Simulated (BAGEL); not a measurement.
# UHF/6-31G(d) (density fitting with qzvpp-jkfit, spherical functions) run of C2H5SSi (SMILES C=[C]S[SiH3])

What is the vertical doublet–quartet gap of C2H5SSi at UHF/6-31G* (density fitting with qzvpp-jkfit, spherical functions)? 

The calculation is run with BAGEL 1.2.2.

## 1. The system as given

C2H5SSi: 9 atoms, total charge 0, spin state doublet. SMILES: `C=[C]S[SiH3]`. The shape is that of a GFN2-xTB optimisation. This is one conformer, not always the lowest.

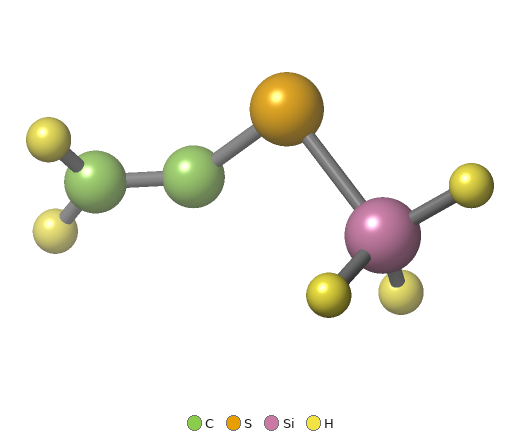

Viewed from a chosen angle; carbon green, sulfur amber, silicon pink, hydrogen yellow.

## 2. The energy at UHF/6-31G(d) (density fitting with qzvpp-jkfit, spherical functions)

File calc.json:

```json
{ "bagel": [

{
  "title": "molecule",
  "basis": "6-31gs.json",
  "df_basis": "qzvpp-jkfit",
  "angstrom": true,
  "geometry": [
    { "atom": "C", "xyz": [    0.625930,    1.778120,   -1.116290 ] },
    { "atom": "C", "xyz": [    0.741970,    0.689630,   -0.412020 ] },
    { "atom": "S", "xyz": [    0.611240,    0.201150,    1.198230 ] },
    { "atom": "Si", "xyz": [   -0.612910,   -1.558630,    0.845020 ] },
    { "atom": "H", "xyz": [    0.872060,    1.783800,   -2.167490 ] },
    { "atom": "H", "xyz": [    0.270080,    2.727560,   -0.720520 ] },
    { "atom": "H", "xyz": [   -1.891550,   -1.095730,    0.320290 ] },
    { "atom": "H", "xyz": [    0.094860,   -2.386520,   -0.120840 ] },
    { "atom": "H", "xyz": [   -0.711690,   -2.139370,    2.173610 ] }
  ]
},
{
  "title": "uhf",
  "charge": 0,
  "nopen": 1
},
{
  "title": "print",
  "file": "orbitals.molden",
  "orbitals": true
}

]}
```

The basis set 6-31G* is read from a file made from the Basis Set Exchange's data (not shown).

Started as:

```bash
$ BAGEL_NUM_THREADS=1 BAGEL calc.json > calc.out
```

The log of the run:

```text
* using 1 threads per process

  ===============================================================
  ===============================================================

  *** Geometry ***

  { "atom" : "C", "xyz" : [      1.182836,      3.360160,     -2.109482 ] },
  { "atom" : "C", "xyz" : [      1.402120,      1.303212,     -0.778605 ] },
  { "atom" : "S", "xyz" : [      1.155076,      0.380118,      2.264327 ] },
  { "atom" : "Si", "xyz" : [     -1.158232,     -2.945384,      1.596856 ] },
  { "atom" : "H", "xyz" : [      1.647955,      3.370893,     -4.095962 ] },
  { "atom" : "H", "xyz" : [      0.510377,      5.154341,     -1.361585 ] },
  { "atom" : "H", "xyz" : [     -3.574511,     -2.070630,      0.605260 ] },
  { "atom" : "H", "xyz" : [      0.179259,     -4.509869,     -0.228355 ] },
  { "atom" : "H", "xyz" : [     -1.344899,     -4.042823,      4.107528 ] },

  Number of auxiliary basis functions:      496

  Since a DF basis is specified, we compute 2- and 3-index integrals:
    o Being stored without compression. Storage requirement is 0.022 GB

  Number of basis functions:       74
  Number of electrons      :       47

    * METHOD: MOLECULE                             0.22

  *** Open-shell HF ***

  === Nuclear Repulsion ===
   191.0194305872

      * DIIS with orbital gradients will be used.

  === UHF iteration (6-31gs.json) ===
      0       -764.87395024          0.02625278           0.10
      1       -764.97265404          0.01192148           0.10
      2       -764.99171981          0.00558834           0.10
      3       -764.99700295          0.00167345           0.10
      4       -764.99894818          0.00055077           0.10
      5       -764.99958846          0.00031872           0.11
      6       -765.00019104          0.00013623           0.10
      7       -765.00060137          0.00010264           0.10
      8       -765.00100100          0.00008999           0.10
      9       -765.00164021          0.00007969           0.10
     10       -765.00203383          0.00006871           0.10
     11       -765.00260184          0.00005306           0.10
     12       -765.00259963          0.00002727           0.10
     13       -765.00260151          0.00001622           0.10
     14       -765.00260205          0.00000605           0.10
     15       -765.00260263          0.00000201           0.10
     16       -765.00260270          0.00000093           0.10
     17       -765.00260271          0.00000049           0.10
     18       -765.00260272          0.00000018           0.10
     19       -765.00260272          0.00000012           0.10
     20       -765.00260272          0.00000010           0.10
     21       -765.00260272          0.00000007           0.10
     22       -765.00260272          0.00000002           0.10
     23       -765.00260272          0.00000001           0.10
     24       -765.00260272          0.00000001           0.10
    * SCF iteration converged.

    * S^2 (UHF) is 0.9393

    * Permanent dipole moment:
           (    0.488750,     0.380511,     0.244705) a.u.

    * METHOD: UHF                                  2.64

    * METHOD: PRINT                                0.01

  ===============================================================
```

Wall time 3.3 s (1 thread of Arm Neoverse V2, shared host); peak memory 0.11 GiB.

## 3. The quartet, same level

File input.json:

```json
{ "bagel" : [

{
  "title" : "molecule",
  "basis" : "6-31gs.json",
  "df_basis" : "qzvpp-jkfit",
  "angstrom" : true,
  "geometry" : [
    { "atom" : "C", "xyz" : [    0.625930,    1.778120,   -1.116290 ] },
    { "atom" : "C", "xyz" : [    0.741970,    0.689630,   -0.412020 ] },
    { "atom" : "S", "xyz" : [    0.611240,    0.201150,    1.198230 ] },
    { "atom" : "Si", "xyz" : [   -0.612910,   -1.558630,    0.845020 ] },
    { "atom" : "H", "xyz" : [    0.872060,    1.783800,   -2.167490 ] },
    { "atom" : "H", "xyz" : [    0.270080,    2.727560,   -0.720520 ] },
    { "atom" : "H", "xyz" : [   -1.891550,   -1.095730,    0.320290 ] },
    { "atom" : "H", "xyz" : [    0.094860,   -2.386520,   -0.120840 ] },
    { "atom" : "H", "xyz" : [   -0.711690,   -2.139370,    2.173610 ] }
  ]
},
{ "title" : "uhf", "nopen" : 3 },
{ "title" : "print", "file" : "orbitals.molden", "orbitals" : true }

]}
```

The basis set 6-31G* is read from a file made from the Basis Set Exchange's data (not shown).

Started as:

```bash
$ BAGEL_NUM_THREADS=1 BAGEL input.json > input.out
```

The log of the run:

```text
* using 1 threads per process

  ===============================================================
  ===============================================================

  *** Geometry ***

  { "atom" : "C", "xyz" : [      1.182836,      3.360160,     -2.109482 ] },
  { "atom" : "C", "xyz" : [      1.402120,      1.303212,     -0.778605 ] },
  { "atom" : "S", "xyz" : [      1.155076,      0.380118,      2.264327 ] },
  { "atom" : "Si", "xyz" : [     -1.158232,     -2.945384,      1.596856 ] },
  { "atom" : "H", "xyz" : [      1.647955,      3.370893,     -4.095962 ] },
  { "atom" : "H", "xyz" : [      0.510377,      5.154341,     -1.361585 ] },
  { "atom" : "H", "xyz" : [     -3.574511,     -2.070630,      0.605260 ] },
  { "atom" : "H", "xyz" : [      0.179259,     -4.509869,     -0.228355 ] },
  { "atom" : "H", "xyz" : [     -1.344899,     -4.042823,      4.107528 ] },

  Number of auxiliary basis functions:      496

  Since a DF basis is specified, we compute 2- and 3-index integrals:
    o Being stored without compression. Storage requirement is 0.022 GB

  Number of basis functions:       74
  Number of electrons      :       47

    * METHOD: MOLECULE                             0.22

  *** Open-shell HF ***

  === Nuclear Repulsion ===
   191.0194305872

      * DIIS with orbital gradients will be used.

  === UHF iteration (6-31gs.json) ===
      0       -764.64348388          0.03092710           0.10
      1       -764.77100032          0.02120576           0.10
      2       -764.82633203          0.01478564           0.10
      3       -764.86271169          0.00323578           0.10
      4       -764.87347663          0.00182978           0.10
      5       -764.87762984          0.00091857           0.11
      6       -764.87877355          0.00026088           0.10
      7       -764.87886468          0.00010380           0.10
      8       -764.87888096          0.00004889           0.10
      9       -764.87888437          0.00001983           0.10
     10       -764.87888495          0.00001026           0.10
     11       -764.87888510          0.00000421           0.10
     12       -764.87888512          0.00000206           0.10
     13       -764.87888513          0.00000102           0.10
     14       -764.87888513          0.00000049           0.10
     15       -764.87888513          0.00000027           0.10
     16       -764.87888513          0.00000015           0.10
     17       -764.87888513          0.00000008           0.10
     18       -764.87888513          0.00000004           0.10
     19       -764.87888513          0.00000002           0.10
     20       -764.87888513          0.00000001           0.10
     21       -764.87888513          0.00000000           0.10
    * SCF iteration converged.

    * S^2 (UHF) is 3.7775

    * Permanent dipole moment:
           (    0.459569,     0.336214,     0.341833) a.u.

    * METHOD: UHF                                  2.40

    * METHOD: PRINT                                0.01

  ===============================================================
```

It took 2.9 s on 1 thread of Arm Neoverse V2, shared host; peak memory 0.11 GiB.

## 4. Summary of results

At UHF/6-31G* (density fitting with qzvpp-jkfit, spherical functions):

| quantity | value |
| --- | --- |
| doublet: total energy | -765.00260 Eh |
| doublet: dipole moment | 1.69 D |
| doublet: ⟨S²⟩ | 0.939 |
| quartet: total energy | -764.87889 Eh |
| quartet: dipole moment | 1.69 D |
| quartet: ⟨S²⟩ | 3.777 |
| vertical energy of the quartet above the doublet | 3.367 eV |

In words: At this shape the quartet lies 3.37 eV (325 kJ/mol) above the doublet. ⟨S²⟩ (doublet) is 0.94 where a pure doublet has 0.75: the reference is spin-contaminated.
